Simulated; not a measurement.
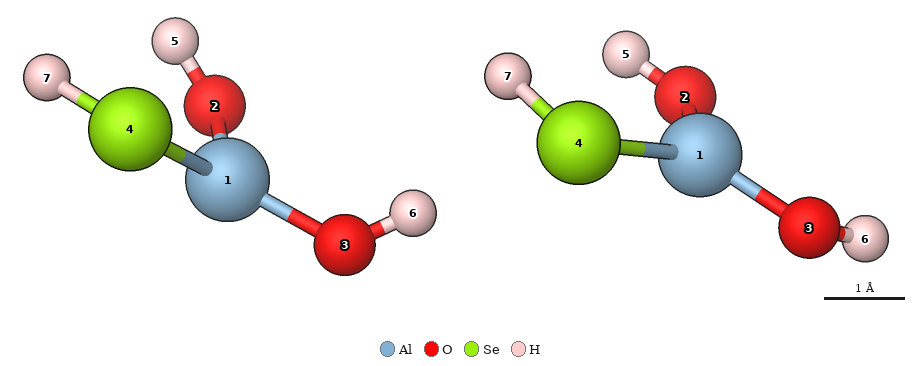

Two geometries of AlH3SeO2, drawn at one scale. One is the start of a relaxation, the other its converged end. A ball-and-stick model, seen from a free direction.

Computed with an electronic-structure code, RKS PBE0-D4/def2-TZVP. Set-up: force threshold 0.005 eV/Å; at most 200 steps.

Question: Which one is relaxed?

Answer: The right one is the relaxed one. It is one of the separated products of a reaction. The energy falls by 0.318 eV in 9 accepted moves (10 points after the start). Largest force component: 1.5 eV/Å at the start, 0.0027 eV/Å at the end. The line search rejected the trial step at point 8 of the run. The largest move after the best rigid fit is that of H6, 0.47 Å. Largest moves by element: H 0.47 Å, Al 0.40 Å, O 0.31 Å, Se 0.23 Å. Some distances before and after: Al1–Se4 2.371 → 2.308 Å, Al1–O3 1.717 → 1.685 Å, Al1–O2 1.700 → 1.689 Å. Among the angles between lasting bonds that change: O2–Al1–Se4 118.8° → 124.6°, Al1–O2–H5 123.0° → 125.2°. Groups turn about Al1–O3 by about 60°, Al1–O2 by about 20°. Cost: 15 s on 8 threads of Arm Neoverse V2, on a shared host.
